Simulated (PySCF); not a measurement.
# H5NOSi: electronic excitations at several levels of theory

Aim: compute the electronic excitations of H5NOSi (`N[SiH2]O`) at several levels, and see how far they spread and what each costs.

The runs use PySCF 2.14.0, with density-fitted response routines of our own; the level of theory stands in each step. All values are computed, except where a source is named. Atoms are numbered from 0 throughout.

### Step 1. Starting geometry

8 atoms, charge 0, multiplicity 1; geometry from: GFN2-xTB. The atoms were then displaced at random by about 0.01 Å, so the start is not that level's minimum.

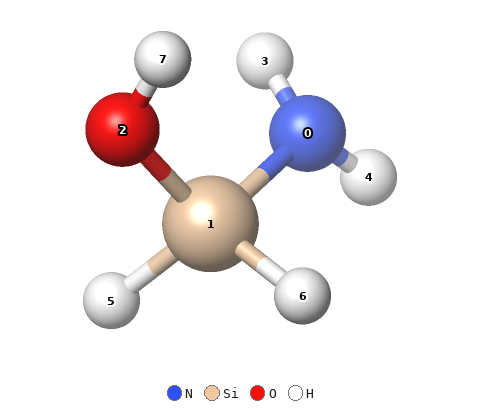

The starting geometry (nitrogen blue, silicon light orange, oxygen red, hydrogen white), atoms numbered.

### Step 2. Relaxing the molecule at PBE0-D3(BJ)/def2-SVP

The job: settings as JSON, then the geometry in Å.

```
{"job": {"xc": "PBE0", "basis": "def2-SVP", "d3": "d3bj", "grid": 1, "shake": 0.01, "kind": "geom"}, "charge": 0, "multiplicity": 1}
N      1.218080     0.053730     0.135220
Si    -0.440860    -0.411430    -0.160560
O     -1.420100     0.879020     0.056080
H      1.564500     0.919020    -0.324520
H      1.912840    -0.631260     0.085660
H     -0.809840    -0.772250    -1.523160
H     -0.657390    -1.465270     0.825270
H     -1.312100     1.409290     0.853550
```

Run with:

```
> OMP_NUM_THREADS=1 python probes_run.py task.json out
```

The driver reads the jobs from task.json and runs them one after another.

The program printed:

```text
step   0  E = -422.07223046  max force = 0.043588
step   1  E = -422.07679640  max force = 0.007450
step   2  E = -422.07738367  max force = 0.004257
step   3  E = -422.07791099  max force = 0.004154
step   4  E = -422.07817872  max force = 0.003125
step   5  E = -422.07849660  max force = 0.000863
step   6  E = -422.07864314  max force = 0.001211
step   7  E = -422.07871613  max force = 0.001049
step   8  E = -422.07874672  max force = 0.000598
step   9  E = -422.07875500  max force = 0.000156
optimisation converged
```

It took 14 s on 1 thread of Arm Neoverse V1, shared host; peak memory 0.31 GiB.

The steps of the relaxation:

```csv
step,energy from step 0 (eV),largest force component (eV/Å)
0,0.0000,2.2414
1,-0.1242,0.3831
2,-0.1402,0.2189
3,-0.1546,0.2136
4,-0.1619,0.1607
5,-0.1705,0.0444
6,-0.1745,0.0623
7,-0.1765,0.0539
8,-0.1773,0.0308
9,-0.1775,0.0080
```

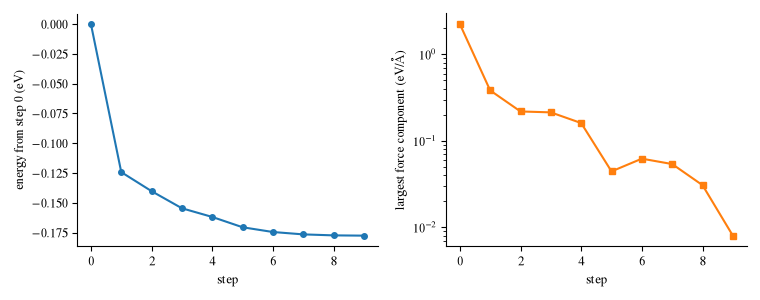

Energy and largest force along the relaxation.

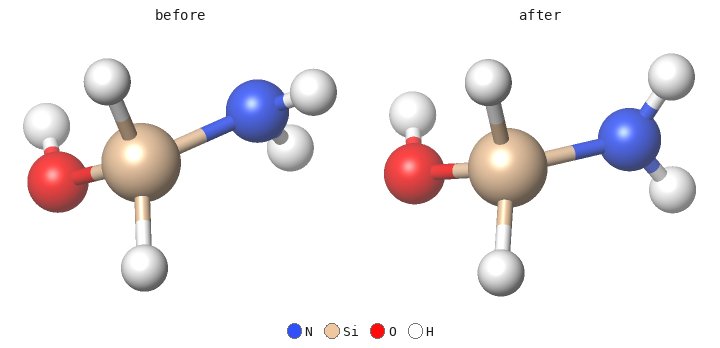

The geometry before (left) and after (right).

Close pairs (by a distance rule), those that changed most:

```csv
bond,before (Å),after (Å),change (Å)
Si1–H6,1.459,1.496,+0.037
N0–H4,0.977,1.011,+0.034
Si1–O2,1.634,1.667,+0.033
Si1–H5,1.457,1.488,+0.031
N0–Si1,1.748,1.719,-0.029
N0–H3,1.039,1.012,-0.027
O2–H7,0.964,0.962,-0.002
```

The final coordinates are the input of the step that follows.

```csv
at the end point,value
point group (found at 0.08 Å tolerance),C1
"rotational constants (GHz, main isotopes)","21.857, 6.806, 5.732"
dipole moment (D),2.48
```

### Step 3. Excited states and response: wB97X-D/def2-SVPD

The job: settings as JSON, then the geometry in Å.

```
{"job": {"kind": "uv", "xc": "wB97X-D", "basis": "def2-SVPD", "ip": true}, "charge": 0, "multiplicity": 1}
N      1.198472     0.121672    -0.154849
Si    -0.444538    -0.382785    -0.145773
O     -1.505094     0.836772     0.263533
H      1.601203     0.740566    -0.846853
H      1.899448    -0.330452     0.416940
H     -0.943725    -0.815038    -1.479729
H     -0.475927    -1.512665     0.833832
H     -1.273716     1.324325     1.060125
```

With the program's defaults for keys left out, this is: TDDFT wB97X-D/def2-SVPD, vertical, gas phase, core orbitals frozen in the response.

The program printed:

```text
coarse grid: 6872 points
cycle   1  E = -422.1649861010  dE =  8.631e-02  |g| = 7.063e-01  |ddm| = 2.964e+00
cycle   2  E = -422.1384997899  dE =  2.649e-02  |g| = 8.272e-01  |ddm| = 1.327e+00
cycle   3  E = -422.2643366998  dE = -1.258e-01  |g| = 5.552e-02  |ddm| = 6.116e-01
cycle   4  E = -422.2648390753  dE = -5.024e-04  |g| = 3.003e-02  |ddm| = 9.387e-02
cycle   5  E = -422.2650376200  dE = -1.985e-04  |g| = 5.472e-03  |ddm| = 4.794e-02
cycle   6  E = -422.2650461181  dE = -8.498e-06  |g| = 5.824e-04  |ddm| = 1.708e-02
final grid: 60992 points
cycle   7  E = -422.3213239694  dE = -3.338e-05  |g| = 5.706e-03  |ddm| = 6.461e-02
cycle   8  E = -422.3213242987  dE = -3.293e-07  |g| = 5.816e-03  |ddm| = 1.305e-02
cycle   9  E = -422.3213311842  dE = -6.885e-06  |g| = 2.502e-04  |ddm| = 4.888e-03
cycle  10  E = -422.3213312220  dE = -3.783e-08  |g| = 7.606e-05  |ddm| = 1.373e-03
cycle  11  E = -422.3213312248  dE = -2.803e-09  |g| = 1.767e-05  |ddm| = 3.024e-04
cycle  12  E = -422.3213312250  dE = -1.820e-10  |g| = 5.851e-06  |ddm| = 6.845e-05
converged SCF energy = -422.3213312250

Static polarisability (au): isotropic 40.299, principal 38.515 39.906 42.474

Singlet excitations
state   eV       nm        f      main configurations
  1   6.8576    180.8   0.05227   H->L 0.83, H->L+1 0.11
  2   7.7802    159.4   0.04578   H->L+1 0.63, H-1->L 0.12
  3   8.0403    154.2   0.01010   H-1->L 0.62, H->L+1 0.14, H-1->L+1 0.11
  4   8.4709    146.4   0.01090   H->L+4 0.47, H->L+5 0.17, H->L+2 0.15
  5   8.5623    144.8   0.02346   H->L+2 0.32, H->L+3 0.22, H-1->L+1 0.16
  6   8.6517    143.3   0.06241   H-1->L+1 0.32, H->L+5 0.27, H->L+2 0.23
  7   8.8344    140.3   0.03207   H->L+3 0.39, H-1->L+1 0.17, H->L+2 0.12
  8   8.9843    138.0   0.02608   H-2->L 0.27, H->L+5 0.24, H->L+4 0.12
  9   9.0964    136.3   0.01894   H->L+4 0.18, H->L+5 0.17, H->L+6 0.16
 10   9.3719    132.3   0.01175   H-1->L+2 0.70, H->L+6 0.12

Triplet excitations (Tamm-Dancoff, eV): 6.5618 7.2900 7.7469 8.2087
Vertical ionisation energy (delta-SCF) = 10.1601 eV
```

It took 21 s on 1 thread of Arm Neoverse V1, shared host; peak memory 0.48 GiB.

The orbitals next to the gap, with their largest atomic shares:

```csv
orbital,eV,atoms
HOMO−3,-12.73,"O2 58 %, Si1 18 %, H5 9 %"
HOMO−2,-11.66,"O2 51 %, Si1 18 %, H5 14 %"
HOMO−1,-10.68,"O2 40 %, Si1 23 %, H6 21 %"
HOMO,-9.62,"N0 64 %, Si1 10 %, O2 7 %"
LUMO,1.92,"Si1 42 %, O2 15 %, N0 11 %"
LUMO+1,2.57,"O2 27 %, Si1 16 %, H7 12 %"
LUMO+2,3.13,"Si1 44 %, H6 15 %, H5 15 %"
```

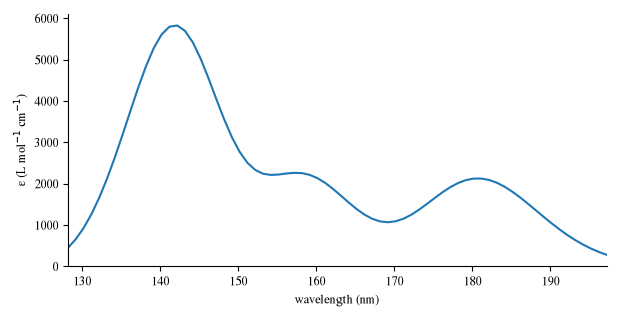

Absorption spectrum: each of the 10 states is a Gaussian band of 0.4 eV half-width at 1/e. Beyond the last state computed it falls off for lack of states.

Further results of this job:

```csv
property,computed
dipole moment (D),2.27
polarisability (Å³),5.97
HOMO–LUMO gap (eV),11.54
−ε(HOMO) (eV),9.62
```

### Step 4. Ultraviolet spectrum: LC-wPBE/def2-SVPD

Settings changed since step 3:

```diff
@@ -1,2 +1,2 @@
-{"job": {"kind": "uv", "xc": "wB97X-D", "basis": "def2-SVPD", "ip": true}, "charge": 0, "multiplicity": 1}
+{"job": {"kind": "uv", "xc": "LC-wPBE", "basis": "def2-SVPD", "ip": true}, "charge": 0, "multiplicity": 1}
 N      1.198472     0.121672    -0.154849
```

Method: TDDFT LC-wPBE/def2-SVPD, vertical, gas phase, core orbitals frozen in the response.

The program printed:

```text
coarse grid: 6872 points
cycle   1  E = -422.0411069837  dE =  6.895e-02  |g| = 6.789e-01  |ddm| = 2.964e+00
cycle   2  E = -422.0429723513  dE = -1.865e-03  |g| = 7.117e-01  |ddm| = 1.161e+00
cycle   3  E = -422.1339387549  dE = -9.097e-02  |g| = 5.282e-02  |ddm| = 4.983e-01
cycle   4  E = -422.1344792942  dE = -5.405e-04  |g| = 2.630e-02  |ddm| = 9.641e-02
cycle   5  E = -422.1346346165  dE = -1.553e-04  |g| = 6.362e-03  |ddm| = 4.267e-02
cycle   6  E = -422.1346453526  dE = -1.074e-05  |g| = 6.385e-04  |ddm| = 1.473e-02
cycle   7  E = -422.1346456940  dE = -3.414e-07  |g| = 1.522e-04  |ddm| = 4.768e-03
final grid: 60992 points
cycle   8  E = -422.2041143648  dE = -1.691e-05  |g| = 4.126e-03  |ddm| = 2.541e-02
cycle   9  E = -422.2041150654  dE = -7.006e-07  |g| = 3.890e-03  |ddm| = 6.143e-03
cycle  10  E = -422.2041181799  dE = -3.114e-06  |g| = 2.130e-04  |ddm| = 2.908e-03
cycle  11  E = -422.2041182294  dE = -4.951e-08  |g| = 1.420e-04  |ddm| = 5.978e-04
cycle  12  E = -422.2041182344  dE = -4.996e-09  |g| = 4.880e-05  |ddm| = 1.736e-04
cycle  13  E = -422.2041182351  dE = -7.567e-10  |g| = 8.259e-06  |ddm| = 7.822e-05
converged SCF energy = -422.2041182351

Static polarisability (au): isotropic 39.398, principal 37.815 38.928 41.451

Singlet excitations
state   eV       nm        f      main configurations
  1   7.2021    172.2   0.04843   H->L 0.74, H->L+1 0.12
  2   8.1196    152.7   0.03573   H->L+1 0.35, H-1->L 0.28, H-1->L+1 0.13
  3   8.4413    146.9   0.01879   H-1->L 0.30, H->L+1 0.27, H->L+3 0.10
  4   8.7434    141.8   0.01561   H->L+4 0.37, H->L+5 0.24
  5   8.9030    139.3   0.04841   H->L+3 0.20, H-1->L+1 0.19, H-2->L 0.13
  6   9.0244    137.4   0.05495   H-1->L+1 0.25, H->L+2 0.15, H->L+5 0.14
  7   9.2316    134.3   0.03686   H->L+2 0.40, H-2->L 0.12, H->L+3 0.10
  8   9.4734    130.9   0.00948   H->L+4 0.27, H->L+6 0.15, H->L+5 0.11
  9   9.5260    130.2   0.04100   H->L+3 0.26, H->L+5 0.14, H-2->L 0.10
 10   9.7516    127.1   0.00046   H-1->L+2 0.42, H->L+6 0.12, H-1->L+3 0.09

Triplet excitations (Tamm-Dancoff, eV): 6.7366 7.5392 7.9018 8.2148
Vertical ionisation energy (delta-SCF) = 10.3037 eV
```

Wall time 29 s (1 thread of Arm Neoverse V1, shared host); peak memory 0.47 GiB.

This run: HOMO -10.54 eV, LUMO 2.03 eV; lowest singlet 7.20 eV.

### Step 5. TDDFT and polarisability: PBE0/6-31G*

Settings changed since step 4:

```diff
@@ -1,2 +1,2 @@
-{"job": {"kind": "uv", "xc": "LC-wPBE", "basis": "def2-SVPD", "ip": true}, "charge": 0, "multiplicity": 1}
+{"job": {"kind": "uv", "xc": "PBE0", "basis": "6-31G*"}, "charge": 0, "multiplicity": 1}
 N      1.198472     0.121672    -0.154849
```

Level: TDDFT PBE0/6-31G*, vertical, gas phase, core orbitals frozen in the response.

The program printed:

```text
coarse grid: 6872 points
cycle   1  E = -422.1616261726  dE =  1.654e-01  |g| = 7.519e-01  |ddm| = 2.371e+00
cycle   2  E = -422.0277581976  dE =  1.339e-01  |g| = 1.110e+00  |ddm| = 1.381e+00
cycle   3  E = -422.2705843348  dE = -2.428e-01  |g| = 8.239e-02  |ddm| = 9.183e-01
cycle   4  E = -422.2716357861  dE = -1.051e-03  |g| = 4.389e-02  |ddm| = 8.874e-02
cycle   5  E = -422.2720436804  dE = -4.079e-04  |g| = 5.960e-03  |ddm| = 3.602e-02
cycle   6  E = -422.2720525965  dE = -8.916e-06  |g| = 8.231e-04  |ddm| = 6.260e-03
final grid: 60992 points
cycle   7  E = -422.2363863370  dE = -6.093e-06  |g| = 6.652e-03  |ddm| = 9.852e-03
cycle   8  E = -422.2363746085  dE =  1.173e-05  |g| = 1.005e-02  |ddm| = 1.188e-02
cycle   9  E = -422.2363958386  dE = -2.123e-05  |g| = 3.857e-04  |ddm| = 7.134e-03
cycle  10  E = -422.2363958644  dE = -2.587e-08  |g| = 1.129e-04  |ddm| = 3.185e-04
cycle  11  E = -422.2363958672  dE = -2.775e-09  |g| = 2.554e-05  |ddm| = 1.302e-04
cycle  12  E = -422.2363958674  dE = -1.685e-10  |g| = 3.870e-06  |ddm| = 2.779e-05
converged SCF energy = -422.2363958674

Static polarisability (au): isotropic 29.772, principal 28.727 28.770 31.819

Singlet excitations
state   eV       nm        f      main configurations
  1   7.3579    168.5   0.03975   H->L 0.52, H->L+1 0.46
  2   7.8524    157.9   0.06586   H->L+1 0.51, H->L 0.42
  3   8.2982    149.4   0.01197   H-1->L 0.90
  4   8.8009    140.9   0.02087   H-1->L+1 0.80
  5   8.9261    138.9   0.01354   H->L+2 0.73
  6   9.2887    133.5   0.01416   H-2->L 0.62, H-2->L+1 0.23
  7   9.6026    129.1   0.02140   H->L+4 0.30, H->L+3 0.28, H->L+2 0.17
  8   9.7188    127.6   0.00606   H->L+4 0.52, H->L+3 0.31, H->L+5 0.10
  9   9.8487    125.9   0.06071   H-2->L+1 0.68, H-2->L 0.20
 10  10.1508    122.1   0.06590   H->L+5 0.63, H->L+3 0.24

Triplet excitations (Tamm-Dancoff, eV): 6.7134 7.0650 7.8158 8.3363
```

Run time: 3 s. Hardware: 1 thread of Arm Neoverse V1, shared host; peak memory 0.33 GiB.

This run: HOMO -7.29 eV, LUMO 1.60 eV; lowest singlet 7.36 eV.

### Step 6. Excited states and response: PBE0/def2-SVP

Settings changed since step 5:

```diff
@@ -1,2 +1,2 @@
-{"job": {"kind": "uv", "xc": "PBE0", "basis": "6-31G*"}, "charge": 0, "multiplicity": 1}
+{"job": {"kind": "uv", "xc": "PBE0", "basis": "def2-SVP"}, "charge": 0, "multiplicity": 1}
 N      1.198472     0.121672    -0.154849
```

Level: TDDFT PBE0/def2-SVP, vertical, gas phase, core orbitals frozen in the response.

The program printed:

```text
coarse grid: 6872 points
cycle   1  E = -421.9130696411  dE =  1.472e-01  |g| = 7.503e-01  |ddm| = 2.581e+00
cycle   2  E = -421.7816566820  dE =  1.314e-01  |g| = 1.104e+00  |ddm| = 1.476e+00
cycle   3  E = -422.0204872701  dE = -2.388e-01  |g| = 8.217e-02  |ddm| = 9.872e-01
cycle   4  E = -422.0215381813  dE = -1.051e-03  |g| = 4.328e-02  |ddm| = 9.080e-02
cycle   5  E = -422.0219328125  dE = -3.946e-04  |g| = 5.761e-03  |ddm| = 3.656e-02
cycle   6  E = -422.0219410210  dE = -8.209e-06  |g| = 8.270e-04  |ddm| = 6.223e-03
final grid: 60992 points
cycle   7  E = -422.0749062323  dE = -7.220e-06  |g| = 6.830e-03  |ddm| = 1.221e-02
cycle   8  E = -422.0748937441  dE =  1.249e-05  |g| = 1.039e-02  |ddm| = 1.256e-02
cycle   9  E = -422.0749158887  dE = -2.214e-05  |g| = 3.363e-04  |ddm| = 7.643e-03
cycle  10  E = -422.0749159073  dE = -1.859e-08  |g| = 1.289e-04  |ddm| = 3.251e-04
cycle  11  E = -422.0749159108  dE = -3.503e-09  |g| = 1.917e-05  |ddm| = 1.288e-04
cycle  12  E = -422.0749159109  dE = -9.538e-11  |g| = 2.491e-06  |ddm| = 2.100e-05
converged SCF energy = -422.0749159109

Static polarisability (au): isotropic 31.490, principal 30.130 31.034 33.307

Singlet excitations
state   eV       nm        f      main configurations
  1   7.2357    171.4   0.03008   H->L 0.90, H->L+1 0.08
  2   7.9696    155.6   0.05540   H->L+1 0.84
  3   8.3244    148.9   0.00447   H-1->L 0.70, H-1->L+1 0.22
  4   8.4980    145.9   0.00907   H->L+2 0.78, H->L+3 0.10
  5   8.8425    140.2   0.03506   H-1->L+1 0.67, H-1->L 0.22
  6   9.1437    135.6   0.02948   H->L+3 0.70, H->L+2 0.12
  7   9.3187    133.0   0.01607   H->L+4 0.34, H-2->L+1 0.26, H-2->L 0.25
  8   9.5519    129.8   0.04710   H->L+4 0.49, H-2->L 0.13, H-2->L+1 0.12
  9   9.7387    127.3   0.01199   H->L+5 0.51, H-2->L+1 0.24, H-2->L 0.13
 10   9.7942    126.6   0.10566   H-2->L 0.30, H->L+5 0.30, H-2->L+1 0.24

Triplet excitations (Tamm-Dancoff, eV): 6.6471 7.2445 7.8685 8.1727
```

Run time: 3.7 s. Hardware: 1 thread of Arm Neoverse V1, shared host; peak memory 0.36 GiB.

In short: HOMO -7.35 eV, LUMO 1.47 eV; lowest singlet 7.24 eV.

### Step 7. Ultraviolet spectrum: PBE0/def2-TZVP

Settings changed since step 6:

```diff
@@ -1,2 +1,2 @@
-{"job": {"kind": "uv", "xc": "PBE0", "basis": "def2-SVP"}, "charge": 0, "multiplicity": 1}
+{"job": {"kind": "uv", "xc": "PBE0", "basis": "def2-TZVP"}, "charge": 0, "multiplicity": 1}
 N      1.198472     0.121672    -0.154849
```

With the program's defaults for keys left out, this is: TDDFT PBE0/def2-TZVP, vertical, gas phase, core orbitals frozen in the response.

The program printed:

```text
coarse grid: 6872 points
cycle   1  E = -422.2395910357  dE =  1.429e-01  |g| = 7.897e-01  |ddm| = 1.962e+00
cycle   2  E = -422.0725056173  dE =  1.671e-01  |g| = 1.228e+00  |ddm| = 1.202e+00
cycle   3  E = -422.3515892563  dE = -2.791e-01  |g| = 9.170e-02  |ddm| = 8.346e-01
cycle   4  E = -422.3526909842  dE = -1.102e-03  |g| = 5.349e-02  |ddm| = 7.302e-02
cycle   5  E = -422.3532439891  dE = -5.530e-04  |g| = 7.388e-03  |ddm| = 3.140e-02
cycle   6  E = -422.3532558991  dE = -1.191e-05  |g| = 1.103e-03  |ddm| = 5.236e-03
cycle   7  E = -422.3532561602  dE = -2.611e-07  |g| = 3.081e-04  |ddm| = 1.267e-03
final grid: 60992 points
cycle   8  E = -422.3481799435  dE = -2.030e-05  |g| = 6.807e-03  |ddm| = 1.451e-02
cycle   9  E = -422.3481678595  dE =  1.208e-05  |g| = 1.038e-02  |ddm| = 8.554e-03
cycle  10  E = -422.3481885392  dE = -2.068e-05  |g| = 4.813e-04  |ddm| = 5.429e-03
cycle  11  E = -422.3481885659  dE = -2.664e-08  |g| = 2.730e-04  |ddm| = 3.701e-04
cycle  12  E = -422.3481885795  dE = -1.361e-08  |g| = 3.156e-05  |ddm| = 1.621e-04
cycle  13  E = -422.3481885797  dE = -2.208e-10  |g| = 4.958e-06  |ddm| = 2.344e-05
converged SCF energy = -422.3481885797

Static polarisability (au): isotropic 36.583, principal 35.097 35.727 38.927

Singlet excitations
state   eV       nm        f      main configurations
  1   6.8051    182.2   0.03875   H->L 0.91
  2   7.4794    165.8   0.05049   H->L+1 0.88
  3   7.9044    156.9   0.00712   H-1->L 0.80, H-1->L+1 0.15
  4   8.2901    149.6   0.00401   H->L+3 0.56, H->L+2 0.31
  5   8.3562    148.4   0.02618   H-1->L+1 0.70, H-1->L 0.14, H->L+3 0.08
  6   8.6806    142.8   0.02601   H->L+2 0.51, H->L+3 0.27
  7   8.7946    141.0   0.00080   H->L+4 0.80
  8   8.9396    138.7   0.03208   H-2->L 0.49, H-2->L+1 0.24, H->L+6 0.08
  9   9.1696    135.2   0.07065   H->L+5 0.87
 10   9.3121    133.1   0.03375   H-2->L+1 0.61, H-2->L 0.30

Triplet excitations (Tamm-Dancoff, eV): 6.3191 6.8505 7.5142 7.8514
```

Run time: 8.5 s. Hardware: 1 thread of Arm Neoverse V1, shared host; peak memory 0.51 GiB.

In short: HOMO -7.60 eV, LUMO 0.69 eV; lowest singlet 6.81 eV.

### Step 8. TDDFT and polarisability: PBE0/aug-cc-pVDZ

Settings changed since step 7:

```diff
@@ -1,2 +1,2 @@
-{"job": {"kind": "uv", "xc": "PBE0", "basis": "def2-TZVP"}, "charge": 0, "multiplicity": 1}
+{"job": {"kind": "uv", "xc": "PBE0", "basis": "aug-cc-pVDZ"}, "charge": 0, "multiplicity": 1}
 N      1.198472     0.121672    -0.154849
```

With the program's defaults for keys left out, this is: TDDFT PBE0/aug-cc-pVDZ, vertical, gas phase, core orbitals frozen in the response.

The program printed:

```text
coarse grid: 6872 points
cycle   1  E = -422.1746150266  dE =  1.766e-01  |g| = 7.408e-01  |ddm| = 5.536e+00
cycle   2  E = -422.0059532240  dE =  1.687e-01  |g| = 1.176e+00  |ddm| = 2.331e+00
cycle   3  E = -422.2804578120  dE = -2.745e-01  |g| = 8.611e-02  |ddm| = 1.432e+00
cycle   4  E = -422.2815053865  dE = -1.048e-03  |g| = 4.993e-02  |ddm| = 1.870e-01
cycle   5  E = -422.2820335938  dE = -5.282e-04  |g| = 5.812e-03  |ddm| = 7.275e-02
cycle   6  E = -422.2820422393  dE = -8.646e-06  |g| = 6.409e-04  |ddm| = 1.003e-02
final grid: 60992 points
cycle   7  E = -422.2875597106  dE = -7.845e-06  |g| = 6.654e-03  |ddm| = 4.647e-02
cycle   8  E = -422.2875458711  dE =  1.384e-05  |g| = 1.055e-02  |ddm| = 2.177e-02
cycle   9  E = -422.2875690500  dE = -2.318e-05  |g| = 4.233e-04  |ddm| = 1.345e-02
cycle  10  E = -422.2875690812  dE = -3.117e-08  |g| = 1.461e-04  |ddm| = 7.374e-04
cycle  11  E = -422.2875690856  dE = -4.417e-09  |g| = 3.217e-05  |ddm| = 2.385e-04
cycle  12  E = -422.2875690859  dE = -2.681e-10  |g| = 5.203e-06  |ddm| = 7.926e-05
converged SCF energy = -422.2875690859

Static polarisability (au): isotropic 41.691, principal 39.382 41.547 44.143

Singlet excitations
state   eV       nm        f      main configurations
  1   6.0734    204.1   0.04943   H->L 0.94
  2   6.7984    182.4   0.02274   H->L+1 0.93
  3   7.1307    173.9   0.00032   H->L+2 0.69, H->L+3 0.27
  4   7.2552    170.9   0.01218   H-1->L 0.82, H-1->L+1 0.11
  5   7.3490    168.7   0.02903   H->L+3 0.67, H->L+2 0.27
  6   7.6583    161.9   0.01224   H->L+4 0.84
  7   7.7167    160.7   0.01701   H-1->L+1 0.70, H-1->L 0.10, H->L+4 0.08
  8   7.8596    157.7   0.02033   H->L+5 0.81
  9   8.1260    152.6   0.00882   H->L+6 0.68, H->L+7 0.11
 10   8.2451    150.4   0.01094   H->L+7 0.57, H->L+6 0.18, H-2->L 0.15

Triplet excitations (Tamm-Dancoff, eV): 5.7563 6.3811 7.0090 7.0395
```

Wall time 8 s (1 thread of Arm Neoverse V1, shared host); peak memory 0.5 GiB.

In short: HOMO -7.61 eV, LUMO -0.29 eV; lowest singlet 6.07 eV.

(Part 1 of 2 ends here.)
